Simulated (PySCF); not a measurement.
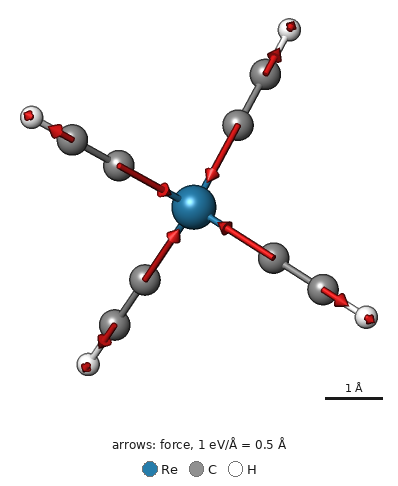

Starting geometry of C8H4Re (charge +1, multiplicity 3) with the computed forces as red arrows. A ball-and-stick model, seen at a tilt.

Level of theory: UKS r2SCAN, Re def2-SVP with ECP60, C def2-SVP, H def2-SVP; non-relativistic Hamiltonian with scalar-relativistic core potentials; density fitting (PySCF).

Input
```
mol = gto.M(atom='''
Re     0.00000     0.00000    -0.00000
C      1.13830     1.13830     1.13830
C      1.84270     1.84270     1.84270
H      2.46040     2.46040     2.46040
C     -1.13830    -1.13830     1.13830
C     -1.84270    -1.84270     1.84270
H     -2.46040    -2.46040     2.46040
C      1.13830    -1.13830    -1.13830
C      1.84270    -1.84270    -1.84270
H      2.46040    -2.46040    -2.46040
C     -1.13830     1.13830    -1.13830
C     -1.84270     1.84270    -1.84270
H     -2.46040     2.46040    -2.46040''',
    basis={'Re': 'def2-SVP', 'C': 'def2-SVP', 'H': 'def2-SVP'},
    ecp={'Re': 'def2-SVP'},
    charge=1, spin=2)
mf = dft.UKS(mol, xc='R2SCAN')
mf.grids.atom_grid = (50, 194)  # f atoms: at least (60, 302), unpruned
mf = mf.density_fit()  # Re def2-universal-JKFIT, C def2-universal-JKFIT, H def2-universal-JKFIT
mf.conv_tol = 1e-08; mf.max_cycle = 55
mf.kernel(dm0)
# quasi-Newton relaxation in Cartesian coordinates to a largest gradient under 0.00045 Eh/bohr, steps kept in the point group
```

Launched with:
```bash
OMP_NUM_THREADS=4 python run.py
```

### Is this structure relaxed? If not, where do the atoms go?

It isn't relaxed: the largest force vector, on C atoms, is 2.79 eV/Å. The final displacements follow the starting forces only in part (cosine between the two patterns 0.54). The largest moves after the best rigid fit, 0.044 Å, are those of C2, C5, C8 and C11. By element the largest moves are C 0.044 Å, H 0.013 Å. Re stays in place. Near-neighbour distances that change, for instance: Re1–C11 1.972 → 1.928 Å, C11–C12 1.220 → 1.240 Å, C12–H13 1.070 → 1.081 Å. The energy falls by 3.86 kcal/mol in 4 geometry steps. The largest force component goes from 1.6 to 0.0011 eV/Å. Cost: 61 s on 4 threads of Arm Neoverse V2, with other jobs on the host, peak memory 2 GiB.
